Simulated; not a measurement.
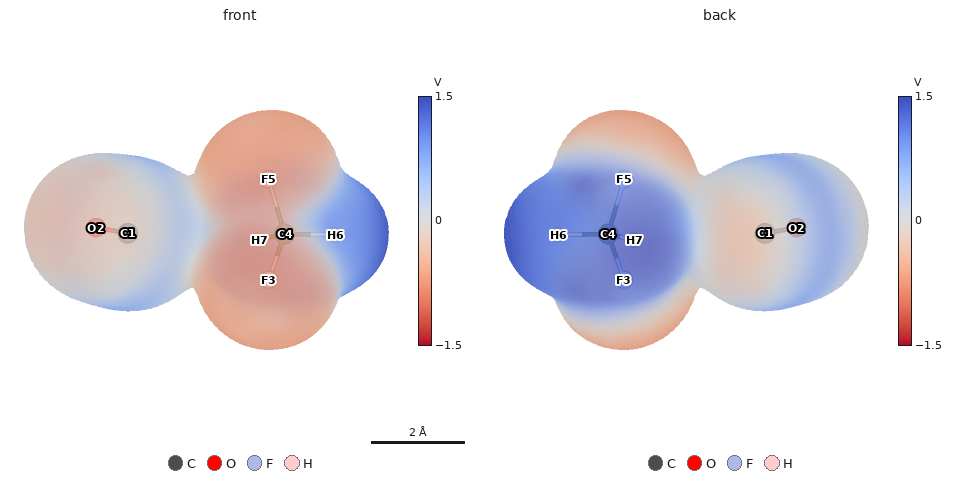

Figure 1: CO···CH$_{2}$F$_{2}$ (SMILES [C-]#[O+].FCF). The electrostatic potential painted on the density surface at 0.002 e/bohr³, seen from the front and from behind; red is negative and blue positive.

Geometry: PBE0-D4/def2-TZVP.

Theory: RKS PBE0-D4/def2-TZVPPD.

Input file:

```
crystal:
  periodic: [false, false, false]
  atoms:
    - {symbol: C, position_ang: [-0.026842, -0.298165, -2.286259]}
    - {symbol: O, position_ang: [-0.692009, 0.255579, -3.001599]}
    - {symbol: F, position_ang: [-1.095273, -0.352722, 0.836686]}
    - {symbol: C, position_ang: [0.194532, -0.036184, 1.092756]}
    - {symbol: F, position_ang: [0.433049, 1.205578, 0.612605]}
    - {symbol: H, position_ang: [0.345745, -0.028717, 2.175599]}
    - {symbol: H, position_ang: [0.840897, -0.745268, 0.570211]}
basis:
  gaussian: {orbitals: "def2-TZVPPD.json"}
hamiltonian: {xc: pbe0, dispersion: d4}
output: {orbitals: {seedname: orbitals}}
```

Command:

```sh
dft run in.yaml --threads 4 --pin off --events-out ev --progress --plain --max-ram 9574MiB
```

> Which sites attract a positive test charge, and which a negative one?

A positive charge is drawn to the negative regions and a negative charge to the positive ones. The most negative region (about −0.7 V) lies over F3 and F5, the most positive (about +1.4 V) over H6.

Run time: the PBE0-D4/def2-TZVPPD run behind this (7 atoms in its input) took 2 s of wall time on 4 threads of Arm Neoverse V1. The host was shared, and the program was a development build.
